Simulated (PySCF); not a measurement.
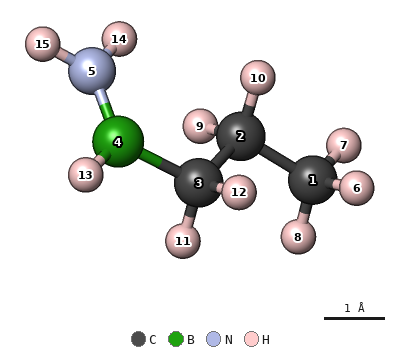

This is the input geometry for a relaxation of C3H10BN. The picture is a ball-and-stick view, seen at a tilt.

The start comes from GFN2-xTB. Its atoms were then displaced at random by about 0.01 Å.

Method: PBE0-D3(BJ)/def2-SVP geometry optimisation, gas phase in PySCF 2.14.0, density-fitted response routines.

```xyz
15

C    -2.1469    0.3015    0.1724
C    -0.6837    0.3549    0.4945
C     0.1175   -0.5295   -0.4543
B     1.7421   -0.5692   -0.2059
N     2.3012    0.1413    0.8032
H    -2.3451    0.6804   -0.8506
H    -2.7198    0.9621    0.8491
H    -2.5382   -0.6816    0.2462
H    -0.5371    0.0299    1.5468
H    -0.3246    1.3881    0.4362
H    -0.2671   -1.5488   -0.3815
H    -0.0444   -0.2034   -1.4677
H     2.3661   -1.2166   -0.9050
H     1.7762    0.7377    1.4589
H     3.2885    0.1356    0.9987
```

What does the optimiser find from here?

Answer. The atom that moves furthest after the best rigid fit is H13 (0.059 Å). By element the largest moves are H 0.059 Å, C 0.048 Å, B 0.043 Å, N 0.027 Å. Near-neighbour distances that change, for instance: B4–H13 1.139 → 1.215 Å, C3–B4 1.644 → 1.577 Å, C1–H8 1.061 → 1.102 Å, B4–N5 1.355 → 1.394 Å. Bond angles that change, for instance: N5–B4–H13 121.9° → 117.3°, H11–C3–H12 107.0° → 103.5°, C1–C2–C3 111.0° → 113.9°. The energy falls by 5.71 kcal/mol in 9 geometry steps. Cost: 77 s on 1 thread of Arm Neoverse N1, on a shared host.

Step by step:

```tsv
step	E − E(0), kcal/mol
0	0.00
1	-4.50
2	-5.38
3	-5.57
4	-5.61
5	-5.67
6	-5.69
7	-5.70
8	-5.71
9	-5.71
```

The structure at the end:

```xyz
15

C    -2.1819    0.3330    0.1789
C    -0.6926    0.3491    0.4895
C     0.1423   -0.5238   -0.4411
B     1.7002   -0.5695   -0.1976
N     2.3162    0.1566    0.8199
H    -2.3769    0.6859   -0.8469
H    -2.7543    0.9745    0.8671
H    -2.5916   -0.6873    0.2554
H    -0.5387    0.0245    1.5350
H    -0.3258    1.3910    0.4445
H    -0.2288   -1.5670   -0.4176
H    -0.0167   -0.2167   -1.4934
H     2.4134   -1.2511   -0.9068
H     1.8073    0.7482    1.4651
H     3.3126    0.1352    0.9889
```

After the run, drawn alike:

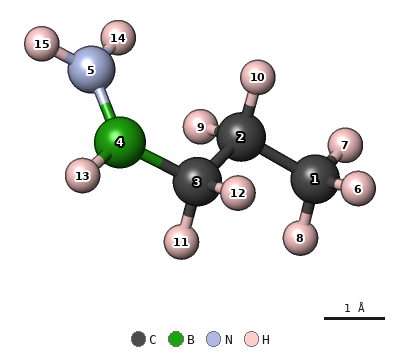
